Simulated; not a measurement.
# Simulated STM of Pt(111)-(√3×√3)R30°-C, hcp site, part 2 of 3

Wanted: filled- and empty-state images of Pt(111)-(√3×√3)R30°-C, hcp site.

Plane-wave DFT, PBE, built-in PAW (the session's first sound run).

So far. Step 2 (Relaxing the slab): The work function of the upper face is 5.75 eV.

## 3. Images and spectra

This step: plane-wave DFT, PBE, built-in PAW; Tersoff-Hamann images.

In the Tersoff-Hamann model the current follows the density of the states between the Fermi level and the bias, at the tip's place. That density is a faint tail, so the mesh is dense, empty bands are added and converged tightly, and narrow windows give the spectrum.

input.yaml reads:

```yaml
crystal:
  lattice:
    - [4.8009998959, 0.0, 0.0]
    - [2.4004999479, 4.1577878734, 0.0]
    - [0.0, 0.0, 25.243292953]
  atoms:
    - { symbol: Pt, position: [-1.7e-09, 0.0, 0.3367231057] }
    - { symbol: Pt, position: [0.333333335, 0.3333333317, 0.3367231057] }
    - { symbol: Pt, position: [0.6666666667, 0.6666666683, 0.3367231057] }
    - { symbol: Pt, position: [0.0, 0.6666666667, 0.4263791208] }
    - { symbol: Pt, position: [0.3333333333, 0.0, 0.4263791208] }
    - { symbol: Pt, position: [0.6666666667, 0.3333333333, 0.4263791208] }
    - { symbol: Pt, position: [0.0, 0.3333333333, 0.5199472668] }
    - { symbol: Pt, position: [0.3333333333, 0.6666666667, 0.5199472668] }
    - { symbol: Pt, position: [0.6666666667, 0.0, 0.5164085457] }
    - { symbol: Pt, position: [0.0044022117, 0.0, 0.6142825117] }
    - { symbol: Pt, position: [0.3289311216, 0.337735545, 0.6142825117] }
    - { symbol: Pt, position: [0.6666666667, 0.662264455, 0.6142825117] }
    - { symbol: C, position: [0.6666666667, 1.0, 0.6551550821] }
kpoints:
  mp_grid: { grid: [18, 18, 1] }
hamiltonian:
  xc: pbe
scf:
  occupations: { method: fermi_dirac, width: 0.05 }
  convergence: { dr2_threshold: 1.0e-09 }
  n_extra_bands: 26
efield:
  axis: 3
  dipole_correction: true
  ramp_position: 0.97
  ramp_width: 0.06
output:
  band_densities:
    - { e_range: [-0.1, 0] }
    - { e_range: [-0.5, 0] }
    - { e_range: [-1.0, 0] }
    - { e_range: [0, 0.1] }
    - { e_range: [0, 0.5] }
    - { e_range: [0, 1.0] }
    - { e_range: [-2.0, -1.8] }
    - { e_range: [-1.8, -1.6] }
    - { e_range: [-1.6, -1.4] }
    - { e_range: [-1.4, -1.2] }
    - { e_range: [-1.2, -1.0] }
    - { e_range: [-1.0, -0.8] }
    - { e_range: [-0.8, -0.6] }
    - { e_range: [-0.6, -0.4] }
    - { e_range: [-0.4, -0.2] }
    - { e_range: [-0.2, 0.0] }
    - { e_range: [0.0, 0.2] }
    - { e_range: [0.2, 0.4] }
    - { e_range: [0.4, 0.6] }
    - { e_range: [0.6, 0.8] }
    - { e_range: [0.8, 1.0] }
    - { e_range: [1.0, 1.2] }
    - { e_range: [1.2, 1.4] }
    - { e_range: [1.4, 1.6] }
    - { e_range: [1.6, 1.8] }
    - { e_range: [1.8, 2.0] }
  band_residual_tolerance: 0.0001
  dos: { projected: true, e_range: [-5, 4] }
  write_potential: true
  write_density: true
  volumetric_format: npy
```

Run with:

```sh
$ dft run input.yaml --threads 4 --pin off --max-ram 6144MiB --backend cpu --events-out ev --progress --plain --runs-dir out
```

Numbers of over 12 decimals in the logs are rounded to 6 here.

What it wrote:

```text
[...]
Crystal: 13 atoms, lattice volume = 503.895 Å³
Basis set: ecut = 420 eV, 9757 PW (Γ)
Bands: 136, of which v1, the nominal top of the filled ones, is band 110 counted from 1 (109 counted from 0)
Symmetry: 6 space group operations
[...]
k-points: 37 of 324 (time reversal used)
[...]
SCF iter   1: F=—  HF=-150522.609515 eV  |F-HF|=—  |Δ(HF+E_count)|=         —  Δρ=8.98e-3  dr2=2.46e0  ethr=1.77e-3  p=-0.056 e·Å  D=-2.01e-2 V/Å  ΔV_dip=0.51 eV  dr2_dipole=3.19e-1  V_vac-E_F(+/−)=5.74/5.23 eV  ⟨swp⟩=7.6  Hψ=21585  notcnv=0  defer=316
[...]
SCF iter  13: F=-150522.535087 eV  HF=-150522.535087 eV  |F-HF|=2.62e-10  |Δ(HF+E_count)|=   2.24e-9  Δρ=1.96e-7  dr2=4.77e-10  ethr=1.00e-12  p=-0.004 e·Å  D=-1.27e-3 V/Å  ΔV_dip=0.03 eV  dr2_dipole=4.79e-15  V_vac-E_F(+/−)=5.75/5.72 eV  ⟨swp⟩=18.4  Hψ=20396  notcnv=0
SCF 1 converged in 13 iterations: F = -150522.535087 eV  dr2 = 4.77e-10
[...]
SCF converged after 13 iterations
Free energy (F): -150522.535087 eV
[...]
Internal energy: -150522.387996 eV  (E = F + TS)
E sigma→0 (E₀):  -150522.461542 eV
Entropy (-TS):   -0.147091 eV (-11.315 meV/atom)
Fermi energy:    4.922400 eV
Dipole field:    D = -0.001268 V/Å  (p = -0.003530 e·Å, saw-weighted, corrected)
Work function:   Φ+ = 5.7538 eV   Φ− = 5.7218 eV
[...]
--- Band table (eV; the first three rows and the last of 37) ---
  k-point 0: bands = [... 106 lower, 4.5392, 4.5463, 4.6446, 4.6446, 4.8373, 4.8373, 4.9943, 6.2478, ... 22 higher]
  k-point 1: bands = [... 106 lower, 4.5247, 4.5684, 4.5707, 4.7196, 4.7360, 4.8406, 5.3312, 6.1932, ... 22 higher]
  k-point 2: bands = [... 106 lower, 4.5156, 4.5392, 4.6394, 4.8206, 4.8567, 4.9068, 5.7037, 6.1284, ... 22 higher]
  k-point 36: bands = [... 106 lower, 4.2638, 4.3009, 4.4927, 4.4927, 4.4961, 4.6042, 4.9044, 4.9156, ... 22 higher]
--- Band densities, each state counted as filled ---
  window                                       electrons  max residual (eV)  cut levels
  e_range: [-0.1, 0]                            2.290123             3.8e-6           0
  e_range: [-0.5, 0]                           11.154321             3.8e-6           0
  e_range: [-1, 0]                             18.783951             3.8e-6           0
  e_range: [0, 0.1]                             1.228395             1.1e-5           0
  e_range: [0, 0.5]                             5.901235             2.9e-5           0
  e_range: [0, 1]                               8.493827             2.9e-5           0
  e_range: [-2, -1.8]                           1.790123             1.9e-6           0
  e_range: [-1.8, -1.6]                         4.487654             2.1e-6           0
  e_range: [-1.6, -1.4]                         3.487654             2.0e-6           0
  e_range: [-1.4, -1.2]                         4.234568             2.2e-6           0
  e_range: [-1.2, -1]                           3.469136             2.3e-6           0
  e_range: [-1, -0.8]                           2.635802             2.2e-6           0
  e_range: [-0.8, -0.6]                         3.086420             2.4e-6           0
  e_range: [-0.6, -0.4]                         3.654321             2.3e-6           0
  e_range: [-0.4, -0.2]                         4.802469             2.4e-6           0
  e_range: [-0.2, 0]                            4.604938             3.8e-6           0
  e_range: [0, 0.2]                             2.783951             1.6e-5           0
  e_range: [0.2, 0.4]                           2.561728             1.8e-5           0
  e_range: [0.4, 0.6]                           1.018519             2.9e-5           0
  e_range: [0.6, 0.8]                           1.129630             1.7e-5           0
  e_range: [0.8, 1]                             1.000000             1.5e-5           0
  e_range: [1, 1.2]                             0.919753             1.5e-5           0
  e_range: [1.2, 1.4]                           0.901235             2.0e-5           0
  e_range: [1.4, 1.6]                           1.203704             1.8e-5           0
  e_range: [1.6, 1.8]                           0.777778             1.6e-5           0
  e_range: [1.8, 2]                             0.666667             2.1e-5           0
```

It took 3.5 min on 4 threads of Arm Neoverse N1, shared host; peak memory 3.4 GiB.

This step gave:

- energy at zero smearing: -150522.4615 eV
- work function, upper face: 5.754 eV
- work function, lower face: 5.722 eV
- dipole along the normal: -0.003530 e·Å
- decay constant at -0.1 V: 1.403 Å⁻¹
- decay constant at -0.5 V: 1.397 Å⁻¹
- decay constant at -1 V: 1.415 Å⁻¹
- decay constant at +0.1 V: 1.325 Å⁻¹
- decay constant at +0.5 V: 1.393 Å⁻¹
- decay constant at +1 V: 1.342 Å⁻¹
- step between the vacuum levels: 0.03200 eV

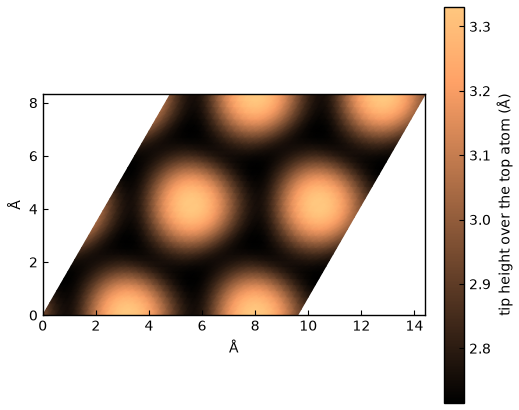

Tip height over the top atom over a1 and a2. Constant current at the density 1.052e-05 e/Å^3, sample bias +0.5 V. The cell is repeated, with its origin at the lower left corner.

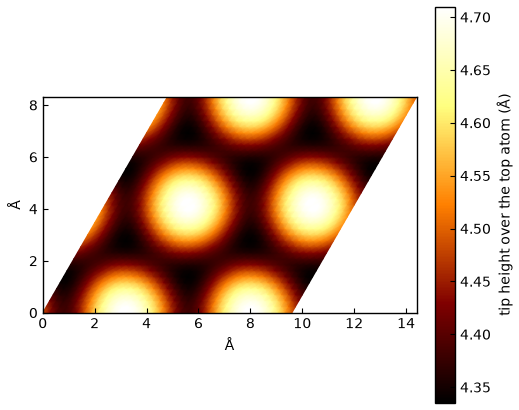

Tip height over the top atom over a1 and a2. Constant current at the density 5.304e-07 e/Å^3, sample bias +1 V. The cell is repeated, with its origin at the lower left corner.

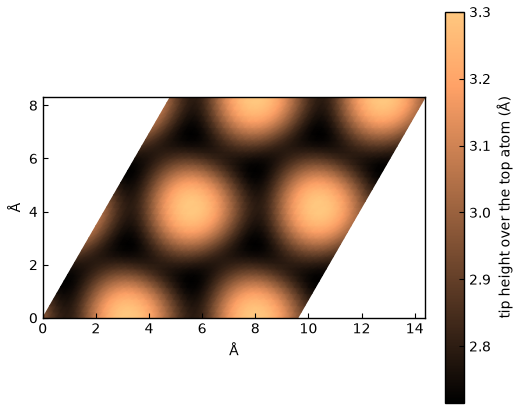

Tip height over the top atom over a1 and a2. Constant current at the density 1.666e-06 e/Å^3, sample bias -0.1 V. The cell is repeated, with its origin at the lower left corner.

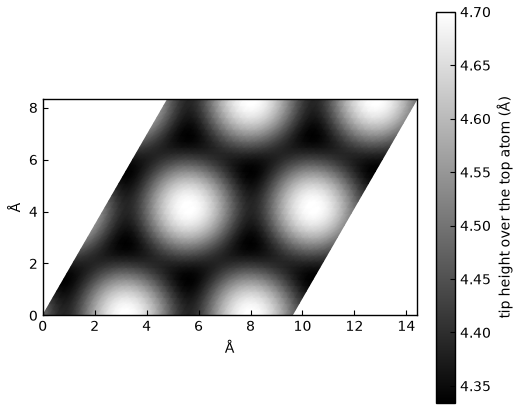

Tip height over the top atom over a1 and a2. Constant current at the density 2.488e-08 e/Å^3, sample bias -0.1 V. The cell is repeated, with its origin at the lower left corner.

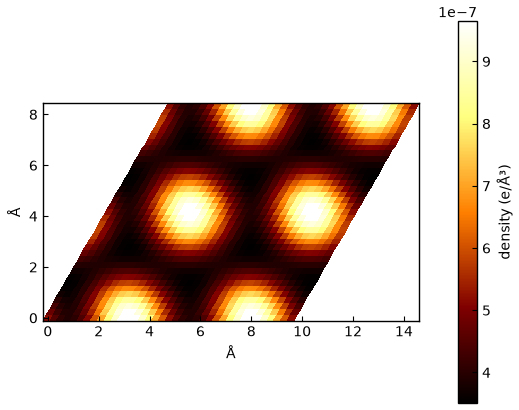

Density over a1 and a2. Constant height 4.5 Å over the top atom, sample bias +1 V. The cell is repeated, with its origin at the lower left corner.

The local density of states 4 A over the top atom by energy, zero at the Fermi level; values in e/(Å³ eV):

```
energy (eV)  mean over the cell  over C (atom 13)  over Pt (atom 10)
      -1.90              3.0e-7            6.4e-7             2.9e-7
      -1.70              1.0e-6            2.0e-6             9.8e-7
      -1.50              6.9e-7            1.1e-6             6.9e-7
      -1.30              6.6e-7            8.7e-7             6.8e-7
      -1.10              1.0e-6            1.9e-6             1.0e-6
      -0.90              7.2e-7            1.4e-6             7.2e-7
      -0.70              6.9e-7            1.5e-6             6.9e-7
      -0.50              1.2e-6            1.8e-6             1.2e-6
      -0.30              2.1e-6            4.9e-6             2.0e-6
      -0.10              1.3e-6            2.9e-6             1.3e-6
      -0.05              1.0e-6            2.1e-6             9.9e-7
       0.05              1.1e-6            2.3e-6             1.1e-6
       0.10              1.4e-6            3.3e-6             1.3e-6
       0.30              1.3e-6            2.2e-6             1.3e-6
       0.50              1.4e-6            4.0e-6             1.3e-6
       0.70              3.5e-6            5.6e-6             3.4e-6
       0.90              2.5e-6            5.9e-6             2.4e-6
       1.10              3.5e-6            8.4e-6             3.3e-6
       1.30              2.3e-6            3.9e-6             2.3e-6
       1.50              1.9e-6            2.4e-6             2.0e-6
       1.70              2.9e-6            6.1e-6             2.9e-6
       1.90              3.7e-6            9.5e-6             3.5e-6
```

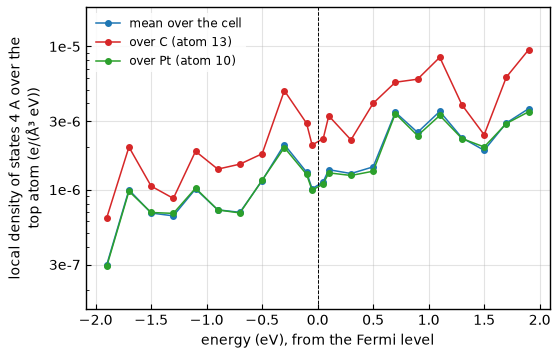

Local density of states 4 A over the top atom, plotted against energy.

States from -1 to 0 eV. Table of planar mean of the window's density by height over the top atom:

```
height over the top atom (Å)  planar mean of the window's density (e/Å³)
                        1.50                                     0.00132
                        1.75                                      6.6e-4
                        2.00                                      3.3e-4
                        2.25                                      1.7e-4
                        2.50                                      8.3e-5
                        2.75                                      4.1e-5
                        3.00                                      2.0e-5
                        3.25                                      1.0e-5
                        3.50                                      4.9e-6
                        3.75                                      2.4e-6
                        4.00                                      1.2e-6
                        4.25                                      5.9e-7
                        4.50                                      2.9e-7
                        4.75                                      1.4e-7
                        5.00                                      7.1e-8
                        5.25                                      3.5e-8
                        5.50                                      1.8e-8
                        5.75                                      8.7e-9
                        6.00                                      4.4e-9
                        6.25                                      2.2e-9
                        6.50                                      1.1e-9
                        6.75                                     5.5e-10
                        7.00                                     2.8e-10
```

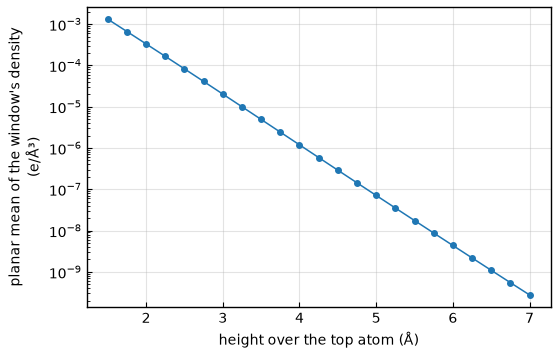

Planar mean of the window's density against height over the top atom.

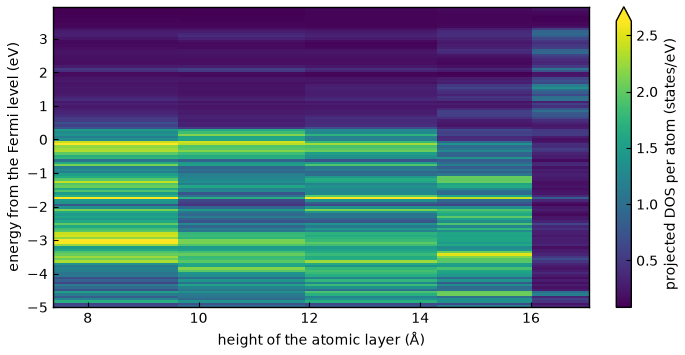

Projected DOS per atom over height of the atomic layer and energy from the Fermi level. Layers: Pt3 Pt3 Pt3 Pt3 C from below.

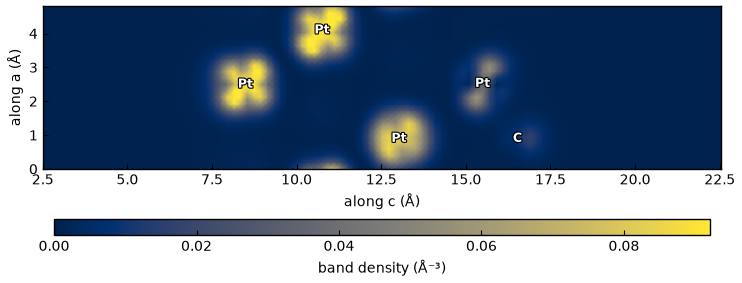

Band density in the ca plane at fractional y = 0.000, with atoms of Pt and C within 0.2 Å of it. The map starts off the cell's origin, so that atoms lie inside it. The far vacuum is left out of the map.

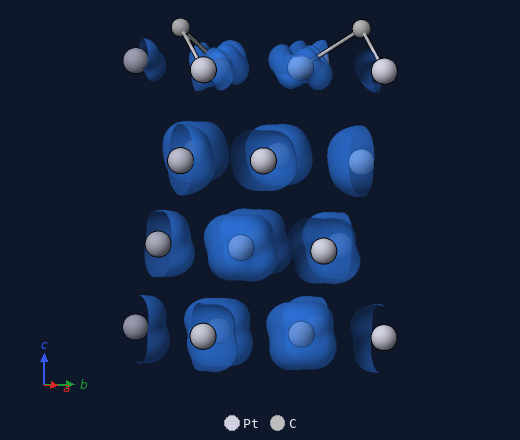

Surface of band density = 0.02 Å⁻³, which holds about 70 % of the integral of its size. Bonds to atoms that aren't drawn are left out.

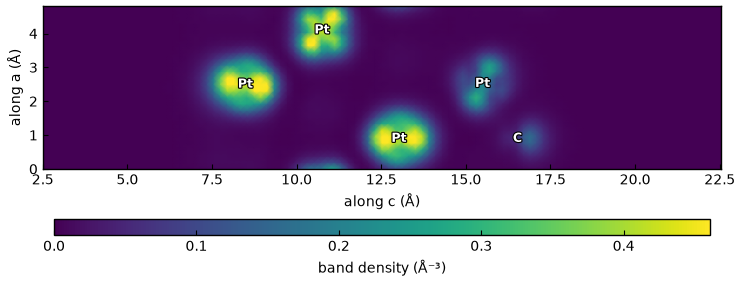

Band density in the ca plane at fractional y = 0.000, with atoms of Pt and C within 0.2 Å of it. The map starts off the cell's origin, so that atoms lie inside it. The far vacuum is left out of the map.

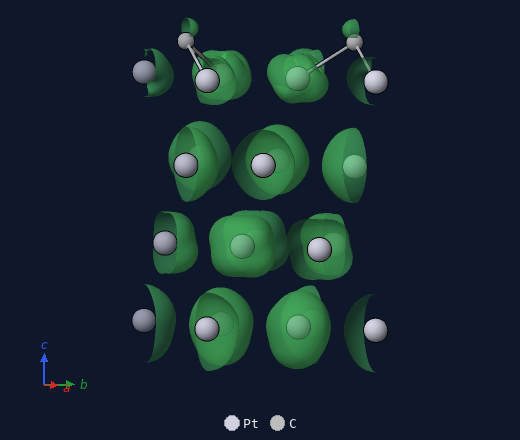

Surface of band density = 0.09 Å⁻³, which holds about 70 % of the integral of its size. Bonds to atoms that aren't drawn are left out.

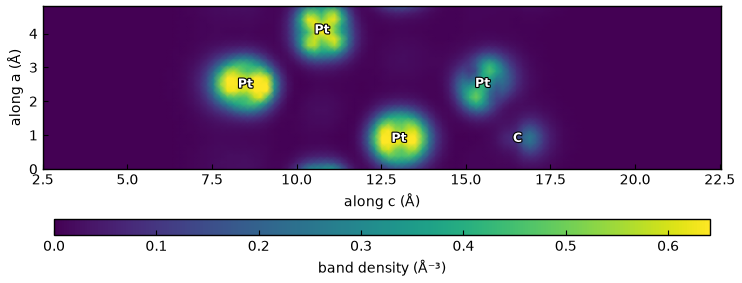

Band density in the ca plane at fractional y = 0.000, with atoms of Pt and C within 0.2 Å of it. The map starts off the cell's origin, so that atoms lie inside it. The far vacuum is left out of the map.

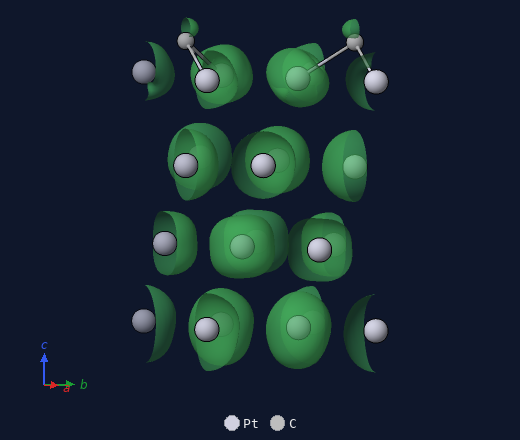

Surface of band density = 0.14 Å⁻³, which holds about 70 % of the integral of its size. Bonds to atoms that aren't drawn are left out.

By hand: a state at energy E under a flat barrier decays with κ = 0.512 √(barrier in eV) Å⁻¹. For the window at +0.1 V the mean barrier is 5.75 − (+0.05) = 5.70 eV, so κ = 1.22 Å⁻¹ for states at the zone centre; the fit gives 1.33 Å⁻¹. It is larger, as for states with momentum along the surface, which decay faster.

Over the biases and setpoints the corrugation runs from 0.34 to 0.72 Å.

[end of part 2 of 3]

[Logs are printed without paths, hosts, clocks, repeated set-up lines and the standing remarks that a program may print on its own settings, such as how far it seeks lower states.]

[Hosts, paths, dates, database ids (printed as entryN), source tags and the programs' standing remarks are cut or masked in the printed files.]
